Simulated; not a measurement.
# GeF2 (model cell, started as fluorite): following an unstable mode, part 2 of 2

Wanted: the energy along a soft mode of GeF2 (model cell, started as fluorite) and the structure at the end.

DFT PBEsol, scalar-relativistic, plane waves, PAW.

So far, highest frequency on the path or at a solved wavevector (cm⁻¹): step 2 (the dispersion) 376. Also lowest frequency on the path (cm⁻¹): step 2 -143.

The structure was built from a prototype and need not be the compound's stable phase.

## Step 5: Energy along the mode, all amplitudes (two of the runs are shown above)

An imaginary frequency means negative curvature, so the energy should fall and then rise again as anharmonic terms take over.

This step gave:

| Property | Result |
| --- | --- |
| depth at the lowest point sampled | 8.842 meV/atom |
| largest atomic shift at that point | 0.14 Å |

Energy from the parent against largest atomic shift:

```csv
largest atomic shift (Å),energy from the parent (meV/atom)
0.000,0
0.040,-1.04
0.080,-3.82
0.140,-8.84
0.220,-7.75
0.320,30.9
```

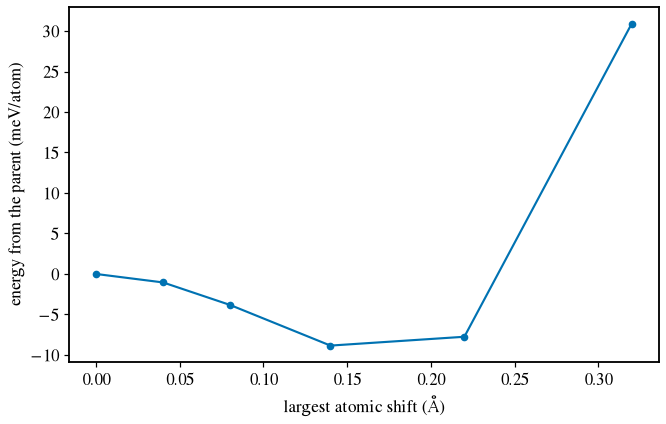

Energy from the parent, plotted against largest atomic shift.

Displacement at unit largest shift by atom:

```csv
atom,x (Å),y (Å),z (Å),size
Ge1,0.000,0.000,0.000,0.000
Ge2,0.000,0.000,0.000,0.000
Ge3,0.000,0.852,0.000,0.852
Ge4,0.000,-0.852,0.000,0.852
F5,0.000,0.864,-0.503,1.000
F6,0.000,-0.864,0.503,1.000
F7,0.000,-0.864,-0.503,1.000
F8,0.000,0.864,0.503,1.000
F9,0.000,0.864,-0.503,1.000
F10,0.000,-0.864,0.503,1.000
F11,0.000,0.864,0.503,1.000
F12,0.000,-0.864,-0.503,1.000
```

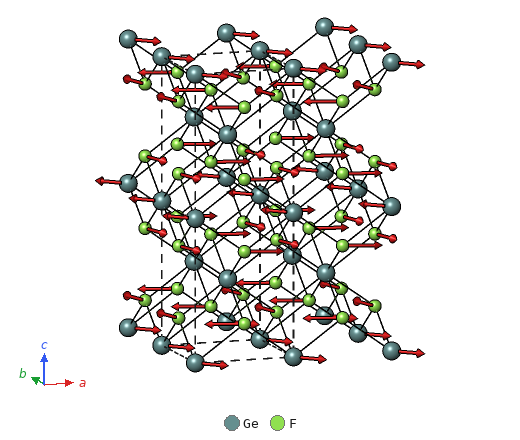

Displacement at unit largest shift as arrows, the longest 1.000 Å. 2×2×1 cells are drawn. Some periodic images of atoms are drawn too.

The lowest of the steps tried is at 0.14 Å, 8.84 meV/atom below the parent; the bottom of the well need not coincide with a step.

## Step 6: Relaxation from the frozen mode

Starting from the lowest point found, all atoms and the cell are let go, so that strain and other modes of the same symmetry can join in.

Input file input.yaml:

```yaml
crystal:
  lattice:
    - [0.0, -2.7266772251, -2.7266772251]
    - [0.0, 2.7266772251, -2.7266772251]
    - [10.9067089003, 0.0, 0.0]
  atoms:
    - { symbol: Ge, position: [0.5, 0.5, 0.75] }
    - { symbol: Ge, position: [0.5, 0.5, 0.25] }
    - { symbol: Ge, position: [-0.0218709764, 0.0218709764, 0.5] }
    - { symbol: Ge, position: [0.0218709764, -0.0218709764, 0.0] }
    - { symbol: F, position: [-0.0092574, 0.5351060062, 0.875] }
    - { symbol: F, position: [0.0092574, 0.4648939938, 0.375] }
    - { symbol: F, position: [0.5351060062, -0.0092574, 0.625] }
    - { symbol: F, position: [0.4648939938, 0.0092574, 0.125] }
    - { symbol: F, position: [-0.0092574, 0.5351060062, 0.125] }
    - { symbol: F, position: [0.0092574, 0.4648939938, 0.625] }
    - { symbol: F, position: [0.4648939938, 0.0092574, 0.875] }
    - { symbol: F, position: [0.5351060062, -0.0092574, 0.375] }
kpoints:
  mp_grid: { grid: [6, 6, 2] }
hamiltonian:
  xc: pbesol
scf:
  occupations: { method: fixed }
output:
  forces: true
  stress: true
  eigenvalues: true
relax:
  adjacent_minimum: "off"
  f_tol: 0.002
  max_steps: 120
  cell: { stress_tol: 0.03 }
```

The run is started by

```sh
dft run input.yaml --threads 4 --pin off --max-ram 7168MiB --backend cpu --events-out ev --progress --plain --runs-dir out
```

Numbers of over 12 decimals in the logs are rounded to 6 here.

What it wrote:

```text
[...]
Crystal: 12 atoms, lattice volume = 162.178 Å³
Basis set: ecut = 420 eV, 3245 PW (Γ), exchange–correlation on 54×54×150 points (8 copies of the dense FFT grid, shifted against one another)
Bands: 68, of which v1, the nominal top of the filled ones, is band 56 counted from 1 (55 counted from 0)
Symmetry: 8 space group operations
[...]
k-points: 26 of 72
[...]
SCF iter   1: F=—  HF=-23418.095454 eV  |F-HF|=—  |Δ(HF+E_count)|=         —  Δρ=1.40e-2  dr2=2.01e-1  ethr=1.77e-3  ⟨swp⟩=4.0  Hψ=5664  notcnv=0  defer=203
[...]
SCF iter   8: F=-23418.042085 eV  HF=-23418.042084 eV  |F-HF|=5.36e-8  |Δ(HF+E_count)|=   4.00e-7  Δρ=2.54e-6  dr2=1.28e-8  ethr=8.93e-11  ⟨swp⟩=5.0  Hψ=6279  notcnv=0
SCF 1 converged in 8 iterations: F = -23418.042085 eV  dr2 = 1.28e-8
[...]
relax step   1: F+E_penalty+E_count = -23418.04208455 eV  Δ(F+E_penalty+E_count) = +0.000e0 eV  max|allowed force component| = 2.231e-1 eV/Å  Δτ_max = 0.0000 Å  P = +1.110 GPa  Ω = 162.178 Å³  (8 SCF iters, dr2 threshold 1.00e-7 eV, accepted)
Crystal: 12 atoms, lattice volume = 164.864 Å³
Basis set: ecut = 420 eV, 3273 PW (Γ), exchange–correlation on 54×54×150 points (8 copies of the dense FFT grid, shifted against one another)
[...]
iter 1 solved again at ethr=2.02e-5 eV; its pass at ethr=3.10e-3 eV (dr2=2.26e-2 eV) is discarded
[...]
SCF iter   6: F=-23418.065895 eV  HF=-23418.065894 eV  |F-HF|=3.36e-7  |Δ(HF+E_count)|=   5.31e-6  Δρ=1.92e-5  dr2=6.66e-7  ethr=1.07e-9  ⟨swp⟩=8.0  Hψ=7606  notcnv=0
SCF 2 converged in 6 iterations: F = -23418.065895 eV  dr2 = 6.66e-7
relax step   2: F+E_penalty+E_count = -23418.06589464 eV  Δ(F+E_penalty+E_count) = -2.381e-2 eV  max|allowed force component| = 2.899e-1 eV/Å  Δτ_max = 0.0327 Å  P = -0.341 GPa  Ω = 164.864 Å³  energy of the carried Pulay correction = -1.070e-2 eV  (6 SCF iters, dr2 threshold 1.20e-6 eV, accepted)
Crystal: 12 atoms, lattice volume = 165.433 Å³
Basis set: ecut = 420 eV, 3281 PW (Γ), exchange–correlation on 54×54×150 points (8 copies of the dense FFT grid, shifted against one another)
[...]
SCF iter   6: F=-23418.076398 eV  HF=-23418.076397 eV  |F-HF|=1.78e-7  |Δ(HF+E_count)|=   4.18e-7  Δρ=9.80e-6  dr2=2.32e-7  ethr=1.07e-9  ⟨swp⟩=8.0  Hψ=7151  notcnv=0
SCF 3 converged in 6 iterations: F = -23418.076398 eV  dr2 = 2.32e-7
relax step   3: F+E_penalty+E_count = -23418.07639765 eV  Δ(F+E_penalty+E_count) = -1.050e-2 eV  max|allowed force component| = 2.579e-1 eV/Å  Δτ_max = 0.0159 Å  P = -0.477 GPa  Ω = 165.433 Å³  energy of the carried Pulay correction = -1.294e-2 eV  (6 SCF iters, dr2 threshold 1.20e-6 eV, accepted)
[... from here on, the SCF cycles and remarks between the steps are left out ...]
relax step   4: F+E_penalty+E_count = -23418.11296270 eV  Δ(F+E_penalty+E_count) = -3.657e-2 eV  max|allowed force component| = 2.221e-2 eV/Å  Δτ_max = 0.0832 Å  P = +0.046 GPa  Ω = 166.598 Å³  energy of the carried Pulay correction = -1.751e-2 eV  (7 SCF iters, dr2 threshold 1.20e-6 eV, accepted)
relax step   5: F+E_penalty+E_count = -23418.11212987 eV  Δ(F+E_penalty+E_count) = +8.328e-4 eV  max|allowed force component| = 1.697e-2 eV/Å  Δτ_max = 0.0188 Å  P = -0.128 GPa  Ω = 166.965 Å³  energy of the carried Pulay correction = -1.894e-2 eV  (7 SCF iters, dr2 threshold 3.08e-8 eV, accepted)
relax step   6: F+E_penalty+E_count = -23418.11343258 eV  Δ(F+E_penalty+E_count) = -1.303e-3 eV  max|allowed force component| = 6.791e-4 eV/Å  Δτ_max = 0.0050 Å  P = -0.001 GPa  Ω = 166.764 Å³  energy of the carried Pulay correction = -1.816e-2 eV  (6 SCF iters, dr2 threshold 5.91e-8 eV, accepted)
relax step   7: F+E_penalty+E_count = -23418.14127786 eV  Δ(F+E_penalty+E_count) = -2.785e-2 eV  max|allowed force component| = 5.013e-4 eV/Å  Δτ_max = 0.0000 Å  P = +0.318 GPa  Ω = 166.764 Å³  stress off target by 5.50e-1 GPa  SCF on the basis re-selected at this cell (its energy is not comparable with the rows above)  (8 SCF iters)
relax step   8: F+E_penalty+E_count = -23418.14011987 eV  Δ(F+E_penalty+E_count) = +1.158e-3 eV  max|allowed force component| = 2.795e-3 eV/Å  Δτ_max = 0.0089 Å  P = +0.033 GPa  Ω = 167.584 Å³  energy of the carried Pulay correction = -3.299e-3 eV  (5 SCF iters, dr2 threshold 7.57e-7 eV, accepted)
relax step   9: F+E_penalty+E_count = -23418.13974768 eV  Δ(F+E_penalty+E_count) = +3.722e-4 eV  max|allowed force component| = 7.538e-4 eV/Å  Δτ_max = 0.0033 Å  P = +0.011 GPa  Ω = 167.688 Å³  energy of the carried Pulay correction = -3.730e-3 eV  (7 SCF iters, dr2 threshold 1.01e-8 eV, accepted)
relax step  10: F+E_penalty+E_count = -23418.14363254 eV  Δ(F+E_penalty+E_count) = -3.885e-3 eV  max|allowed force component| = 6.610e-4 eV/Å  Δτ_max = 0.0000 Å  P = +0.027 GPa  Ω = 167.688 Å³  stress off target by 6.58e-2 GPa  SCF on the basis re-selected at this cell (its energy is not comparable with the rows above)  (7 SCF iters)
relax step  11: F+E_penalty+E_count = -23418.14329936 eV  Δ(F+E_penalty+E_count) = +3.332e-4 eV  max|allowed force component| = 9.263e-4 eV/Å  Δτ_max = 0.0038 Å  P = +0.009 GPa  Ω = 167.784 Å³  energy of the carried Pulay correction = -3.823e-4 eV  (6 SCF iters, dr2 threshold 1.08e-8 eV, accepted)
[...]
SCF iter   6: F=-23418.143643 eV  HF=-23418.143643 eV  |F-HF|=0.00e0  |Δ(HF+E_count)|=  3.97e-10  Δρ=9.87e-8  dr2=1.01e-11  ethr=1.00e-12  ⟨swp⟩=9.1  Hψ=7496  notcnv=0
SCF 12 converged in 6 iterations: F = -23418.143643 eV  dr2 = 1.01e-11
relax step  12: F+E_penalty+E_count = -23418.14364315 eV  Δ(F+E_penalty+E_count) = -3.438e-4 eV  max|allowed force component| = 9.229e-4 eV/Å  Δτ_max = 0.0000 Å  P = +0.010 GPa  Ω = 167.784 Å³  stress off target by 1.46e-2 GPa  SCF on the basis re-selected at this cell (its energy is not comparable with the rows above)  (6 SCF iters)
[...]
SCF converged after 6 iterations
Free energy (F): -23418.143643 eV
[...]
Internal energy: -23418.143643 eV  (E = F + TS)
E sigma→0 (E₀):  -23418.143643 eV
Fermi energy:    4.679277 eV
[...]
--- Forces (eV/Å), atoms counted from 1 ---
  atom   1  Ge     0.00000000     0.00000000     0.00000000
  atom   2  Ge     0.00000000    -0.00000000    -0.00000000
  atom   3  Ge    -0.00000000    -0.00042815     0.00000000
  atom   4  Ge     0.00000000     0.00042815    -0.00000000
  atom   5  F     -0.00021934    -0.00005027     0.00092292
  atom   6  F     -0.00021934     0.00005027    -0.00092292
  atom   7  F      0.00021934     0.00005027     0.00092292
  atom   8  F      0.00021934    -0.00005027    -0.00092292
  atom   9  F      0.00021934    -0.00005027     0.00092292
  atom  10  F      0.00021934     0.00005027    -0.00092292
  atom  11  F     -0.00021934    -0.00005027    -0.00092292
  atom  12  F     -0.00021934     0.00005027     0.00092292
  max |Σ_I F_I| component: 1.73e-18 eV/Å
--- Stress (GPa, compression-positive) ---
        0.005189       0.000000      -0.000000
        0.000000       0.014552      -0.000000
       -0.000000      -0.000000       0.010364
  P = ⅓ Tr σ = 0.0100 GPa (0.100 kbar)
--- Band table (eV; the first three rows and the last of 26) ---
  k-point 0: bands = [... 52 lower, 2.4813, 2.9512, 3.6571, 4.1638, 8.1481, 8.1565, 9.4901, 9.7965, ... 8 higher]
  k-point 1: bands = [... 52 lower, 2.4593, 2.4593, 3.9812, 3.9812, 8.1256, 8.1256, 9.6099, 9.6099, ... 8 higher]
  k-point 2: bands = [... 52 lower, 2.4242, 3.3715, 3.9755, 4.3079, 8.4412, 8.5904, 9.4930, 9.6456, ... 8 higher]
  k-point 25: bands = [... 52 lower, 4.0691, 4.0691, 4.6440, 4.6440, 8.6873, 8.6873, 8.9686, 8.9686, ... 8 higher]
--- Relaxed structure (9 steps of the walk, 9 accepted, 3 SCFs on fresh bases) ---
  F+E_penalty+E_count = -23418.14364315 eV   max|allowed force component| = 9.229e-4 eV/Å   (the final SCF, on the basis selected at the relaxed cell)
  cell:  # Å, volume = 167.7840 Å³
    - [0.0, -2.826098, -2.772934]
    - [0.0, 2.826098, -2.772934]
    - [10.705173, 0.0, 0.0]
  atoms:
    - { symbol: Ge, position: [0.500000, 0.500000, 0.750000] }
    - { symbol: Ge, position: [0.500000, 0.500000, 0.25] }
    - { symbol: Ge, position: [-0.031258, 0.031258, 0.5] }
    - { symbol: Ge, position: [0.031258, -0.031258, 0] }
    - { symbol: F, position: [-0.023717, 0.562618, 0.872572] }
    - { symbol: F, position: [0.023717, 0.437382, 0.372572] }
    - { symbol: F, position: [0.562618, -0.023717, 0.627428] }
    - { symbol: F, position: [0.437382, 0.023717, 0.127428] }
    - { symbol: F, position: [-0.023717, 0.562618, 0.127428] }
    - { symbol: F, position: [0.023717, 0.437382, 0.627428] }
    - { symbol: F, position: [0.437382, 0.023717, 0.872572] }
    - { symbol: F, position: [0.562618, -0.023717, 0.372572] }
```

Run time: 68 s. Hardware: 4 threads of Arm Neoverse V1, shared host; peak memory 0.69 GiB.

Relaxation path:

```csv
step,energy less that of the first step (eV),largest force component (eV/Å),pressure (GPa),volume (Å³)
1,0.0000,0.2231,1.11,162.18
2,-0.0238,0.2899,-0.34,164.86
3,-0.0343,0.2579,-0.48,165.43
4,-0.0709,0.0222,0.05,166.60
5,-0.0700,0.0170,-0.13,166.96
6,-0.0713,0.0007,0.00,166.76
7*,-0.0992,0.0005,0.32,166.76
8,-0.0980,0.0028,0.03,167.58
9,-0.0977,0.0008,0.01,167.69
10*,-0.1015,0.0007,0.03,167.69
11,-0.1012,0.0009,0.01,167.78
12*,-0.1016,0.0009,0.01,167.78
```

Relaxation steps marked * repeat the geometry before them on a plane-wave basis chosen anew for their cell, so energy and pressure can jump there.

Forces are held to the 8 operations that the run works with; a distortion that breaks them can't arise in this run.

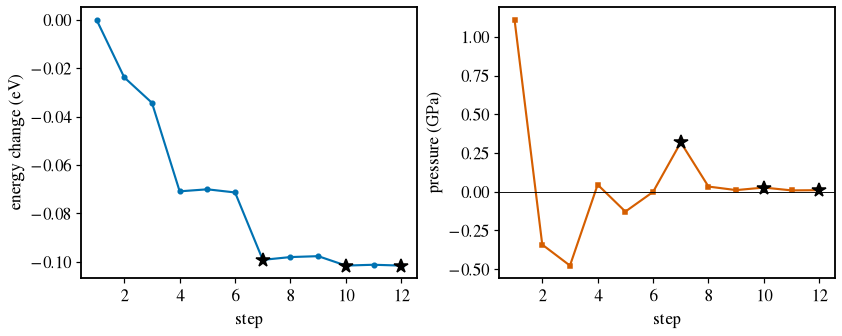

Energy and pressure along the relaxation. Stars mark steps on a basis chosen anew.

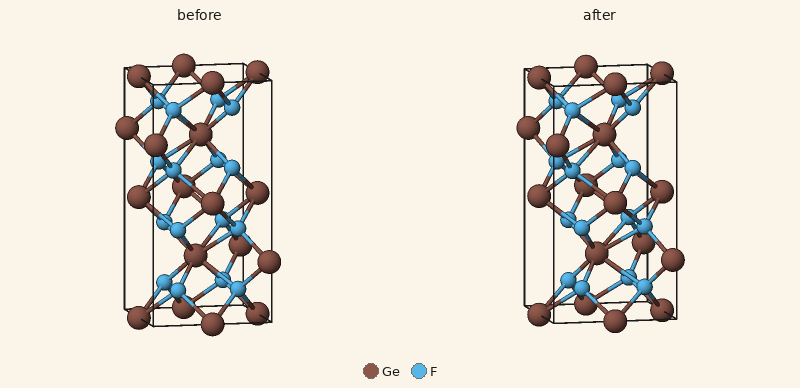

Before and after, at one scale.

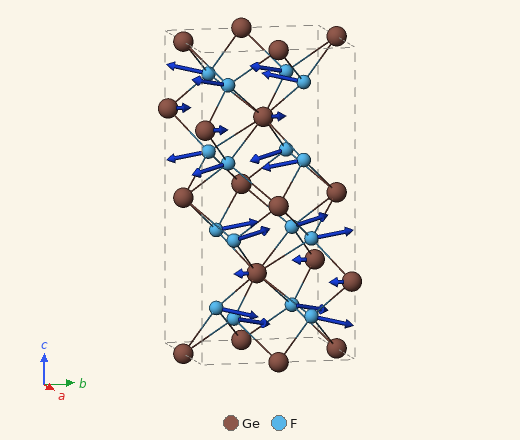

Displacements in the relaxation, exaggerated, measured against the changing cell; the longest in the cell stands for 0.13 Å. Some periodic images of atoms are drawn too.

```csv
"conventional cell, symmetrised",before,after,change
a (Å),5.453,5.546,+1.7 %
b (Å),5.453,5.652,+3.6 %
c (Å),10.907,10.705,-1.8 %
volume (Å³/atom),13.51,13.98,+3.5 %
```

The atoms that moved most (Å, as changes of fractional coordinates times the final cell):

```csv
atom,dx,dy,dz,length
F5,-0.026,0.119,-0.036,0.127
F9,0.026,0.119,-0.036,0.127
F7,0.026,-0.119,-0.036,0.127
F12,-0.026,-0.119,-0.036,0.127
F11,-0.026,0.119,0.036,0.127
F8,0.026,0.119,0.036,0.127
F10,0.026,-0.119,0.036,0.127
F6,-0.026,-0.119,0.036,0.127
```

The relaxed structure:

```
Ge F
1.0
     0.00000   -2.82610   -2.77293
     0.00000    2.82610   -2.77293
    10.70517    0.00000    0.00000
Ge F
4 8
Direct
  0.50000 0.50000 0.75000
  0.50000 0.50000 0.25000
  0.96874 0.03126 0.50000
  0.03126 0.96874 0.00000
  0.97628 0.56262 0.87257
  0.02372 0.43738 0.37257
  0.56262 0.97628 0.62743
  0.43738 0.02372 0.12743
  0.97628 0.56262 0.12743
  0.02372 0.43738 0.62743
  0.43738 0.02372 0.87257
  0.56262 0.97628 0.37257
```

This step gave:

| Property | Result |
| --- | --- |
| pressure | 0.01004 GPa |
| gap on the k-mesh | 3.446 eV |
| volume per atom | 13.98 Å³ |

The distorted start has space group Cmcm; the relaxation ends in Cmcm.

## Step 7: What came out

| Property | Result |
| --- | --- |
| unstable mode of the parent | q = (0, 0.25, 0.25), 130i cm⁻¹ |
| depth at the lowest point sampled | 8.84 meV/atom |
| largest atomic shift at that point | 0.14 Å |
| space group reached (within 0.01 Å) | Cmcm |
| energy gained over the parent (first relaxation, on the mesh of the frozen mode) | 17.3 meV/atom |
| volume per atom, phase reached | 14.0 Å³ |
| gap on the k-mesh, phase reached | 3.45 eV |

Along this mode the structure falls into Cmcm, 17.3 meV/atom below the parent. At the parent's cell the well is 8.842 meV/atom deep on the steps tried, with its lowest point at a shift of 0.14 Å. Relaxing atoms and cell changes the gain by +8.46 meV/atom against the lowest step (energies at zero smearing). The modes of the phase reached were not computed on this path. Of the 4 patterns followed to their end from this parent, this one ends 144 meV/atom above the lowest, P4_12_12. Each path keeps the symmetry of its pattern, so a lower phase may lie along a pattern not tried. The program warns that the interpolation holds no quadrupole term, so branches close to Γ can be off in this crystal. The starting cell was built on a prototype and not taken from a measurement, so the phase need not exist.

[Logs are printed without paths, hosts, clocks, repeated set-up lines and the standing remarks that a program may print on its own settings, such as how far it seeks lower states.]

[Hosts, paths, dates, database ids (printed as entryN), source tags and the programs' standing remarks are cut or masked in the printed files.]
